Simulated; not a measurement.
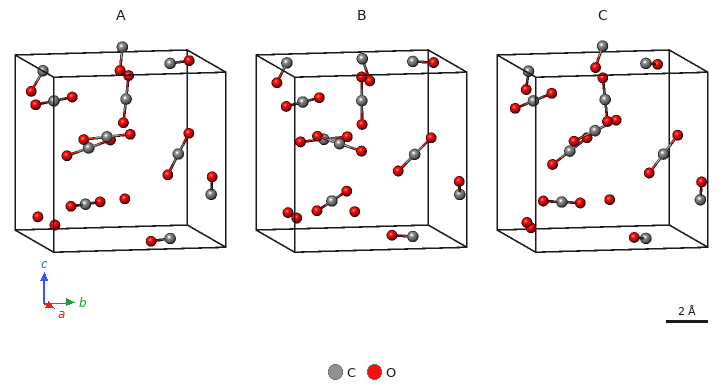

3 geometries from one relaxation of an amorphous cell of composition CO2, in shuffled order. The picture is a ball-and-stick view of the cell of the calculation (origin shifted), seen slightly off an axis.

The cell holds 10 CO2. The run prepares the start of a later molecular dynamics calculation, from a guessed geometry.

These are results of DFT PBE-D3(BJ), scalar-relativistic, plane waves, PAW, not measurements. (plane-wave cutoff 420 eV; k-point mesh 1 × 1 × 1; occupations fermi dirac; smearing width 0.02 eV; no spin polarisation; atoms relaxed in a fixed cell; force threshold 0.3 eV/Å; at most 15 steps)

Question: Put them in the order of the run, from the start to the converged end.

Answer: B, A, C. They are steps 0, 7, 16, at +51.1 meV per atom, +7.7 meV per atom relative to the last. Over 14 accepted moves (16 points after the start) the energy falls by 51.1 meV per atom. Largest force component: 1.2 eV/Å at the start, 0.026 eV/Å at the end. 2 steps only repeated the SCF at the same geometry. The forces were under the threshold at step 8 (counted from 0), but the run went on from there. The largest move is that of an O atom, 1.81 Å along [−1 1 2]. By element the largest moves are O 1.81 Å, C 1.00 Å. The cell stays as it was. Near-neighbour distances that change, for instance: C–O 1.179 → 1.170 Å.

Limits of the set-up: the program's low-accuracy preset was used.

The PBE-D3(BJ) relaxation behind this (30 atoms in its input) took 46 s on one thread of Intel Xeon 6975P-C (Granite Rapids), with a peak memory of 0.63 GiB. Launch command: `dft run input.yaml --threads 1 --pin off --max-ram 3072MiB --backend cpu --events-out ev --progress --plain --runs-dir out`. The host was shared with other jobs. The program was a development build.
